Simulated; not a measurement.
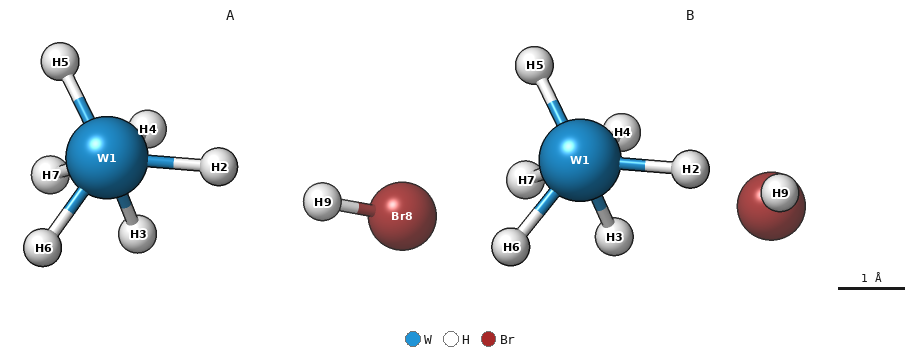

Two geometries of WH7Br, drawn at one scale. One is the start of a relaxation, the other its converged end. A ball-and-stick model, seen at a tilt.

The calculation used an electronic-structure code, RHF/def2-SVP. Settings: no spin polarisation; force threshold 0.03 eV/Å; at most 50 steps.

Which of the two is the end point?

Structure A is the relaxed one. The run prepares an end point of a later path (reaction) calculation, from a guessed geometry. The largest move after the best rigid fit is that of Br8, 1.41 Å. Largest moves by element: Br 1.41 Å, H 0.71 Å, W 0.23 Å. Near-neighbour distances that change, for instance: Br8–H9 1.483 → 1.410 Å, W1–H4 1.623 → 1.640 Å, W1–H3 1.628 → 1.640 Å, W1–H2 1.727 → 1.720 Å. Among the angles between lasting bonds that change: H2–W1–H4 78.7° → 71.9°, H2–W1–H7 130.0° → 123.8°, H5–W1–H6 115.8° → 119.3°. After 18 accepted moves (21 points after the start) the energy has fallen by 54.2 kJ/mol. The largest force component goes from 1.6 to 0.027 eV/Å. The line search rejected the trial steps at points 10, 13, 15 of the run. The forces were under the threshold at step 9, but the run went on from there.

Limits of the set-up: Hartree-Fock leaves out electron correlation.

Run time: the run behind this (9 atoms in its input) took 53 s of wall time on one thread of Arm Neoverse V1, with a peak memory of 0.2 GiB. Command: `dft run input.yaml --threads 1 --pin off --max-ram 2048MiB --backend cpu --events-out ev --progress --plain --runs-dir out`. The host was shared, and the program was a development build.
